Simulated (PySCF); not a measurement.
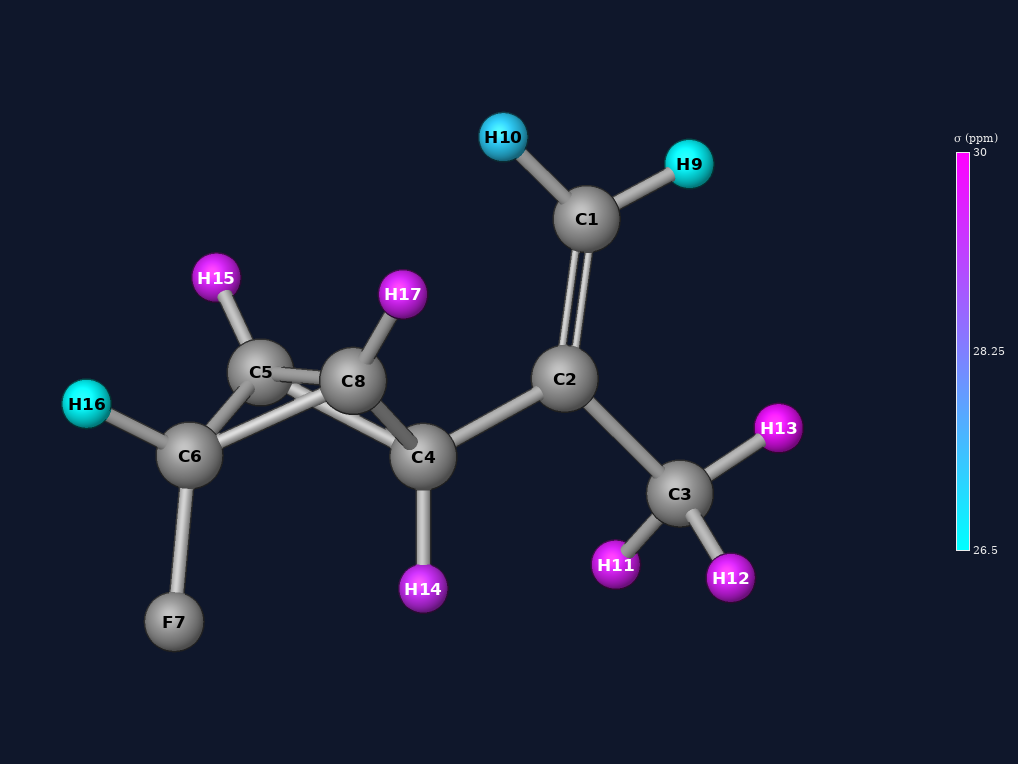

Atoms are coloured by their isotropic NMR shieldings (H only, the others grey). Geometry: an end point of a reaction path computed with GFN2-xTB. Properties computed with GIAO PBE0/pcSseg-1 NMR shielding, non-relativistic, gas phase (PySCF 2.14.0).

Which H atom is the most shielded (lowest chemical shift)?

H13 (29.78 ppm).

Which H atom is the least shielded (highest chemical shift)?

H16 (26.54 ppm).

How wide is the range of H shifts?

3.24 ppm.

List the isotropic NMR shieldings of the H atoms.

```csv
atom,σ (ppm)
H9,26.57
H10,27.13
H11,29.57
H12,29.55
H13,29.78
H14,29.36
H15,29.53
H16,26.54
H17,29.52
```

The PBE0/pcSseg-1 NMR shielding run behind this (17 atoms in its input) took 36 s on one thread of Intel Xeon Platinum 8488C, with a peak memory of 0.83 GiB. The host was shared with other jobs, which can slow a run.
